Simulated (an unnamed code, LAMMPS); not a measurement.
# A frame of liquid ZrO2 from 3073 K, run at 600 K (126 atoms): a short ab initio trajectory, part 3 of 3

Wanted: a short trajectory of a frame of liquid ZrO2 from 3073 K, run at 600 K (126 atoms) with its pair distributions.

unnamed code; Kohn-Sham DFT, PBE, PAW (set soft_2), plane waves.

The cell: 84 O and 42 Zr. The network of bonds at the start is that of the classical potential that made the cell. The cell was made at 3073 K but the dynamics is set to 600 K: the trajectory isn't one at 3073 K. Only the Γ point is sampled, in a cell whose shortest periodic width is 12 Å.

So far, density (g/cm³): step 5 (structure statistics late in the run) 4.56.

### Step 6. Single point at the last frame

The last frame is solved once more, with the analyses that the dynamics left out.

input.yaml

```yaml
crystal:
  lattice:
    - [12.35307, 0.0, 0.0]
    - [0.0, 12.35307, 0.0]
    - [0.0, 0.0, 12.35307]
  atoms:
    - { symbol: O, position: [0.77728, 0.5163, 0.43337] }
    - { symbol: O, position: [0.94737, 0.49574, 0.17186] }
    - { symbol: O, position: [0.15864, 0.33225, 0.81081] }
    - { symbol: O, position: [0.62424, 0.67454, 0.35468] }
    - { symbol: O, position: [0.11117, 0.18157, 0.44447] }
    - { symbol: O, position: [0.34124, 0.53537, 0.7069] }
    - { symbol: O, position: [0.19027, 0.43323, 0.53902] }
    - { symbol: O, position: [0.29742, 0.26253, 0.36785] }
    - { symbol: O, position: [0.63257, 0.48688, 0.58949] }
    - { symbol: O, position: [0.65007, 0.2854, 0.9419] }
    - { symbol: O, position: [0.67838, 0.17635, 0.72676] }
    - { symbol: O, position: [0.87217, 0.31026, 0.02511] }
    - { symbol: O, position: [0.31281, 0.90245, 0.09362] }
    - { symbol: O, position: [0.17888, 0.6251, 0.18862] }
    - { symbol: O, position: [0.64125, 0.35503, 0.38483] }
    - { symbol: O, position: [0.45584, 0.96156, 0.65549] }
    - { symbol: O, position: [0.37677, 0.94127, 0.88847] }
    - { symbol: O, position: [0.21671, 0.99432, 0.31533] }
    - { symbol: O, position: [0.9915, 0.7193, 0.53391] }
    - { symbol: O, position: [0.99463, 0.37255, 0.49429] }
    - { symbol: O, position: [0.48126, 0.30421, 0.78384] }
    - { symbol: O, position: [0.88965, 0.32118, 0.29172] }
    - { symbol: O, position: [0.57213, 0.86954, 0.27803] }
    - { symbol: O, position: [0.75622, 0.05529, 0.01133] }
    - { symbol: O, position: [0.2748, 0.24858, 0.62856] }
    - { symbol: O, position: [0.08753, 0.29037, 0.25693] }
    - { symbol: O, position: [0.59271, 0.82664, 0.93491] }
    - { symbol: O, position: [0.53945, 0.18191, 0.58902] }
    - { symbol: O, position: [0.97808, 0.63965, 0.9609] }
    - { symbol: O, position: [0.75464, 0.52344, 0.01309] }
    - { symbol: O, position: [0.88503, 0.55793, 0.6236] }
    - { symbol: O, position: [0.47784, 0.69715, 0.79979] }
    [... 88 atom lines left out ...]
    - { symbol: Zr, position: [0.99514, 0.27847, 0.86154] }
    - { symbol: Zr, position: [0.04687, 0.53795, 0.87313] }
    - { symbol: Zr, position: [0.34435, 0.53281, 0.22079] }
    - { symbol: Zr, position: [0.57782, 0.0477, 0.28154] }
    - { symbol: Zr, position: [0.60031, 0.04228, 0.6193] }
    - { symbol: Zr, position: [0.27616, 0.75355, 0.08949] }
kpoints:
  mp_grid: { grid: [1, 1, 1] }
hamiltonian:
  xc: pbe
scf:
  occupations: { method: fermi_dirac, width: 0.265 }
output:
  forces: true
  stress: true
  populations: intrinsic
  dos:
    method: { smearing: { sigma: 0.1 } }
    de: 0.1
    projected: { site_lists: { O: [O], Zr: [Zr] } }
  eigenvalues: true
  write_density: true
  write_potential: true
  volumetric_format: npy
  elf: true
```

On the command line:

```
> dft run input.yaml --threads 6 --pin off --max-ram 76800MiB --backend cuda --events-out ev --progress --plain --runs-dir out
```

Numbers of over 12 decimals in the logs are rounded to 6 here.

What it wrote:

```text
[...]
GPU FFT provider: cuFFT
GPU libraries: cuBLAS 13.8.2, cuFFT 12.4.0, cuSOLVER 12.3.4
Crystal: 126 atoms, lattice volume = 1885.058 Å³
Basis set: ecut = 420 eV, 37073 PW (Γ), exchange–correlation on 180×180×180 points (8 copies of the dense FFT grid, shifted against one another)
Bands: 673, of which v1, the nominal top of the filled ones, is band 504 counted from 1 (503 counted from 0)
Symmetry: 1 space group operations
[...]
k-points: 1
[...]
GPU buffer pool allocated for 729000 grid points (all kernels)
[...]
SCF iter   1: F=—  HF=-223571.402888 eV  |F-HF|=—  |Δ(HF+E_count)|=         —  Δρ=4.17e-3  dr2=3.12e-1  ethr=1.77e-3  ⟨swp⟩=5.0  Hψ=2566  notcnv=0
[...]
SCF iter  11: F=-223571.395926 eV  HF=-223571.395926 eV  |F-HF|=1.67e-8  |Δ(HF+E_count)|=   3.22e-8  Δρ=9.83e-7  dr2=2.07e-8  ethr=9.92e-12  ⟨swp⟩=11.0  Hψ=4108  notcnv=0
SCF 1 converged in 11 iterations: F = -223571.395926 eV  dr2 = 2.07e-8
[...]
SCF converged after 11 iterations
Free energy (F): -223571.395926 eV
[...]
Internal energy: -223571.125198 eV  (E = F + TS)
E sigma→0 (E₀):  -223571.260562 eV
Entropy (-TS):   -0.270728 eV (-2.149 meV/atom)
Fermi energy:    8.767852 eV
[...]
--- Forces (eV/Å), atoms counted from 1 ---
  atom   1  O      0.83675218    -0.66036882    -0.71993060
  atom   2  O      0.40110677     0.41597610     0.19016302
  atom   3  O      0.56285103     0.49357952     0.44114074
  atom   4  O      0.75722603     0.00618651    -0.47819921
  atom   5  O     -0.71317405     0.34263724    -0.72872292
  atom   6  O      0.27864970    -1.06837444    -0.09166535
  atom   7  O     -0.87420744    -0.99725237     1.22303003
  atom   8  O     -1.15123999    -0.02344192    -0.70706736
  atom   9  O     -1.18221175    -1.15166083     0.23305160
  atom  10  O      0.29991960    -0.98058763    -0.27560241
  atom  11  O      0.14211393    -0.37186778     0.12821383
  atom  12  O     -0.53050761    -0.53329257     0.12080795
  atom  13  O      0.88420333     0.52893568     0.53184067
  atom  14  O      1.86443360     0.27476465    -0.87798369
[...]
atom 125  Zr    -0.79874425    -0.16995334     1.45976493
  atom 126  Zr     0.20353934    -1.98633574    -1.79622201
  max |Σ_I F_I| component: 5.09e-5 eV/Å
--- Stress (GPa, compression-positive) ---
       -1.193755       0.110729       0.497113
        0.110729      -1.811278       0.306177
        0.497113       0.306177      -2.752546
  P = ⅓ Tr σ = -1.9192 GPa (-19.192 kbar)
--- Band table (eV) ---
[...]
--- intrinsic populations: 126 sites ---
  site symbol       q [e]
     0      O      6.7346
     1      O      6.7144
     2      O      6.8557
[...]
125     Zr     10.5511
  spilling = 0.000000 (of n_electrons = 1008.000000)
```

The job ended after 4.6 s (1 × NVIDIA H100 80GB HBM3 with 6 threads of AMD EPYC 7R13 (Zen 3), shared host; peak memory 1.3 GiB).

That memory is the host's; the program planned up to 5.9 GiB on the GPU.

Numbers from this run:

* free energy: -223571.3959 eV
* free energy per atom: -1774.3762 eV/atom
* SCF cycles: 11
* pressure: -1.919 GPa
* r.m.s. force component: 0.9623 eV/Å
* longest force: 6.401 eV/Å
* Fermi energy: 8.768 eV
* gap (highest filled to lowest empty level): 2.44 eV

Neighbours are counted within 2.93 Å (O-Zr), the cutoffs taken from the dynamics.

Length of the force by element and coordination:

| element | coordination | atoms | mean length of the force (eV/Å) | spread | least | most |
| --- | --- | --- | --- | --- | --- | --- |
| O | all | 84 | 1.20 | 0.617 | 0.111 | 3.22 |
| O | 2 | 15 | 1.33 | 0.614 | 0.452 | 2.57 |
| O | 3 | 59 | 1.22 | 0.619 | 0.152 | 3.22 |
| O | 4 | 10 | 0.920 | 0.518 | 0.111 | 2.01 |
| Zr | all | 42 | 1.90 | 1.03 | 0.568 | 6.40 |
| Zr | 4 | 2 | 4.59 | 1.81 | 2.77 | 6.40 |
| Zr | 5 | 10 | 1.75 | 0.675 | 0.753 | 2.75 |
| Zr | 6 | 21 | 1.82 | 0.753 | 0.568 | 3.04 |
| Zr | 7 | 9 | 1.67 | 0.819 | 0.603 | 2.92 |

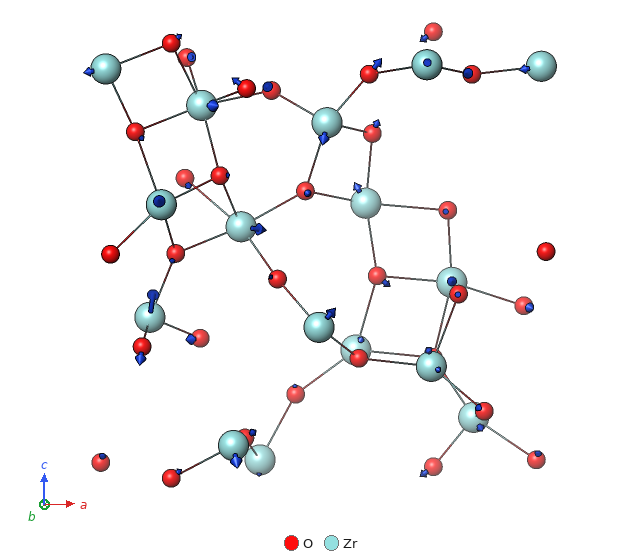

Forces as arrows; the longest in the cell is 6.40 eV/Å. Drawn is a slice 4 Å thick, seen along the normal of the ac plane. Bonds to atoms that aren't drawn are left out.

Intrinsic-atomic-orbital charges by element and coordination:

| element | coordination | atoms | mean charge (e) | spread | least | most |
| --- | --- | --- | --- | --- | --- | --- |
| O | all | 84 | -0.718 | 0.0465 | -0.856 | -0.547 |
| O | 2 | 15 | -0.682 | 0.0492 | -0.760 | -0.547 |
| O | 3 | 59 | -0.722 | 0.0431 | -0.856 | -0.620 |
| O | 4 | 10 | -0.749 | 0.0233 | -0.806 | -0.709 |
| Zr | all | 42 | 1.44 | 0.0388 | 1.35 | 1.52 |
| Zr | 4 | 2 | 1.42 | 0.024 | 1.39 | 1.44 |
| Zr | 5 | 10 | 1.41 | 0.0329 | 1.37 | 1.47 |
| Zr | 6 | 21 | 1.44 | 0.0408 | 1.35 | 1.52 |
| Zr | 7 | 9 | 1.45 | 0.0314 | 1.40 | 1.49 |

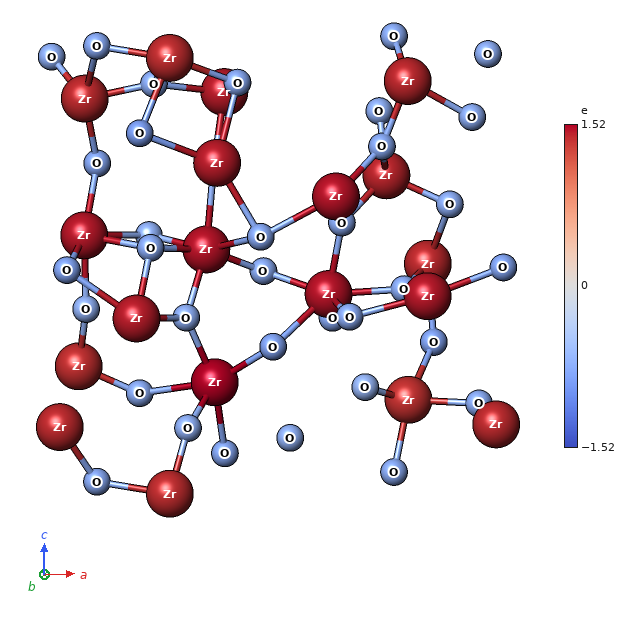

Atoms coloured by intrinsic-atomic-orbital charge. Drawn is a slice 4 Å thick, seen along the normal of the ac plane. Bonds to atoms that aren't drawn are left out.

States in the cell by windows of 1 eV, zero at the Fermi level; the larger projections on atomic orbitals stand beside the total:

| from (eV) | to (eV) | total | O p | Zr d | O s |
| --- | --- | --- | --- | --- | --- |
| -18 | -17 | 83.3 | 0.2 | 7.5 | 68.7 |
| -17 | -16 | 22.5 | 0.0 | 1.6 | 19.1 |
| -16 | -8 | 0.0 | 0.0 | 0.0 | 0.0 |
| -8 | -7 | 0.1 | 0.0 | 0.0 | 0.0 |
| -7 | -6 | 37.3 | 25.6 | 9.7 | 0.2 |
| -6 | -5 | 106.6 | 75.9 | 26.0 | 0.6 |
| -5 | -4 | 113.7 | 88.0 | 20.5 | 0.8 |
| -4 | -3 | 118.8 | 101.1 | 13.0 | 0.9 |
| -3 | -2 | 104.2 | 94.1 | 6.9 | 0.6 |
| -2 | -1 | 23.5 | 21.9 | 1.1 | 0.1 |
| -1 | 1 | 0.0 | 0.0 | 0.0 | 0.0 |
| 1 | 2 | 26.7 | 3.1 | 21.4 | 0.4 |
| 2 | 3 | 83.6 | 9.6 | 67.4 | 1.5 |
| 3 | 4 | 100.6 | 14.6 | 75.7 | 3.0 |
| 4 | 5 | 89.2 | 15.9 | 59.3 | 4.2 |

Between -26 and -18 eV lie 62 more states.

The stored curve holds about 672 of the 1008 electrons; the rest, give or take the few that broadening carries across the Fermi level, lie in deeper levels below its range.

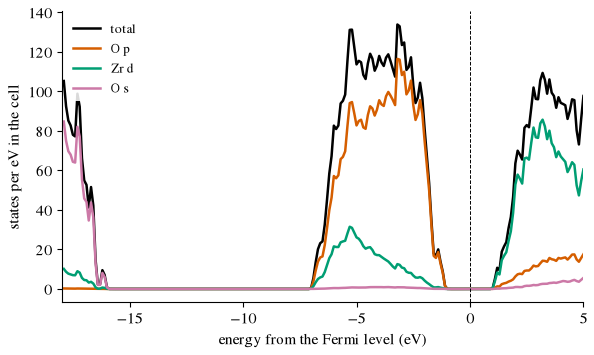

Total and projected density of states, with the broadening of the input.

The levels nearest the highest filled one (over half full), pooled over k-points and spins:

| level less the highest filled one (eV) | occupation |
| --- | --- |
| -0.493 | 2.00 |
| -0.466 | 2.00 |
| -0.372 | 2.00 |
| -0.207 | 1.99 |
| -0.154 | 1.99 |
| 0 | 1.98 |
| 2.44 | 0.022 |
| 2.65 | 0.01 |
| 2.71 | 0.008 |
| 2.82 | 0.005 |
| 2.90 | 0.004 |
| 2.99 | 0.003 |

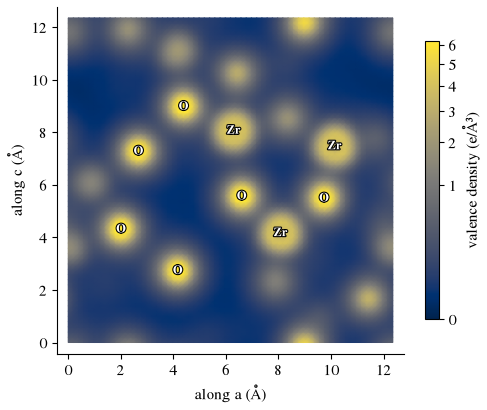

Valence density in the ac plane at fractional y = 0.173, with atoms of O and Zr within 0.2 Å of it. It is the smooth field of the valence electrons, not physical close to the nuclei. The map starts off the cell's origin, so that atoms lie inside it. The colour scale is stretched toward low values.

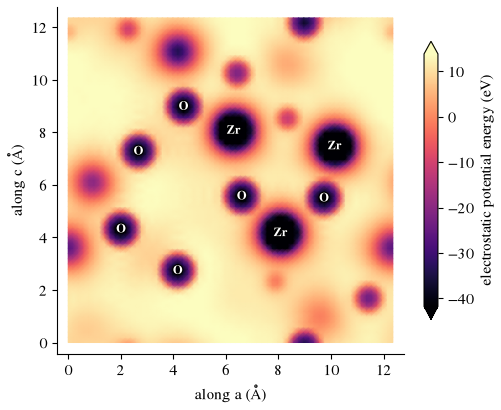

Electrostatic potential energy in the ac plane at fractional y = 0.173, with atoms of O and Zr within 0.2 Å of it. With pseudopotentials it is smooth inside the atoms' cores, unlike the true potential. The map starts off the cell's origin, so that atoms lie inside it.

Mean intrinsic-atomic-orbital charges: O -0.72, Zr +1.44 e. The largest share in the top eV of filled states is O p (93 % of the projected weight), and in the lowest eV of empty states Zr d (83 % of the projected weight).

Local excerpt of 10 atoms (numbers count through the whole input) about Zr92, which has 5 bonded neighbours where the commonest count for Zr is 6; x, y, z are measured from there.

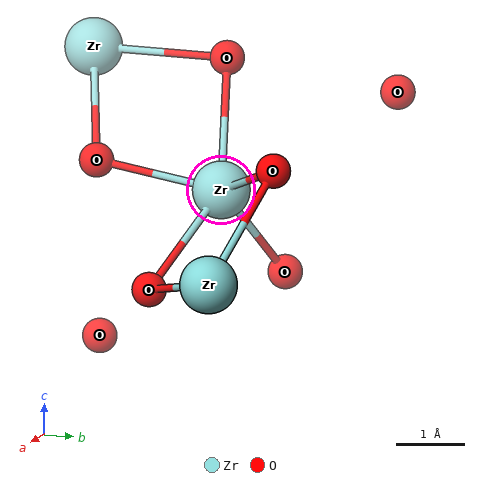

The atoms of the table, within 3.3 Å (arrows a, b, c point along x, y, z); some may hide others; the central atom is ringed.

| atom | x | y | z | distance (Å) | bonds | intrinsic-atomic-orbital charge (e) | Fx | Fy | Fz (eV/Å) |
| --- | --- | --- | --- | --- | --- | --- | --- | --- | --- |
| Zr92 | 0.00 | 0.00 | 0.00 | 0.00 | 5 | 1.42 | 0.46 | -0.90 | -0.73 |
| O24 | -1.10 | 0.61 | -1.45 | 1.92 | 2 | -0.64 | -1.07 | 0.34 | -0.83 |
| O36 | 0.17 | -1.92 | 0.34 | 1.95 | 2 | -0.73 | -0.61 | -0.66 | 0.40 |
| O56 | 1.44 | 1.35 | 0.73 | 2.10 | 4 | -0.74 | 0.31 | 0.24 | -0.98 |
| O73 | -1.17 | -0.33 | 1.73 | 2.12 | 4 | -0.74 | -0.46 | 0.84 | 0.72 |
| O70 | 1.74 | -0.51 | -1.17 | 2.16 | 3 | -0.72 | 0.22 | 0.76 | 0.54 |
| O38 | -0.19 | -1.99 | -2.44 | 3.15 | 2 | -0.69 | -0.66 | -1.70 | 0.29 |
| O60 | -2.28 | 1.97 | 1.14 | 3.22 | 2 | -0.71 | 0.01 | 0.83 | -0.32 |
| Zr96 | 3.12 | 0.94 | -0.67 | 3.33 | 5 | 1.38 | 0.22 | -0.63 | -0.35 |
| Zr102 | -1.38 | -2.52 | 1.68 | 3.33 | 7 | 1.43 | 0.28 | -0.62 | -0.11 |

The column of bonds counts only the pairs O-Zr within 2.93 Å; other neighbours, such as metal atoms beside each other in a compound, aren't counted, and periodic images can show an atom twice.

### Step 7. Results

| Property | Result |
| --- | --- |
| mean temperature, second half | 606 K |
| temperature swing, second half | 56.12 K |
| slope of the conserved energy against time, by least squares | -0.1095 meV/atom/ps |
| free energy per atom | -1774.3762 eV/atom |
| pressure | -1.919 GPa |
| r.m.s. force component | 0.9623 eV/Å |
| gap (highest filled to lowest empty level) | 2.44 eV |
| wall time of the 3 DFT runs | 13 min |

In words: Over the second half of 1050 fs the temperature averages 606 K, rising from about 551 to 664 K (means over the first and last quarter of that half). The conserved energy stays within 0.25 meV/atom, peak to peak. The count of bonds goes from 257 in the first frame to 247 in the last, by one set of cutoffs: 30 pairs passed out of them and 20 came within. The run spans 1.05 ps, too short for its means to be equilibrium values. Counting bonds as in the table, 70 % of O atoms have 3 and 50 % of Zr atoms have 6 bonded neighbours. Between filled and empty levels lie 2.44 eV (at Γ alone); a semilocal functional tends to put such gaps too low. In a disordered cell it changes from sample to sample and from frame to frame.

**Limits.** The network of bonds at the start is that of the classical potential that made the cell; in DFT 30 of its 257 bonded pairs passed out of the cutoffs and 20 came within them. The pressure of -1.9 GPa is that of one thermal frame at a volume set beforehand, without the kinetic term.

[Logs are printed without paths, hosts, clocks, repeated set-up lines and the standing remarks that a program may print on its own settings, such as how far it seeks lower states.]

[Hosts, paths, dates, database ids (printed as entryN), source tags and the programs' standing remarks are cut or masked in the printed files.]
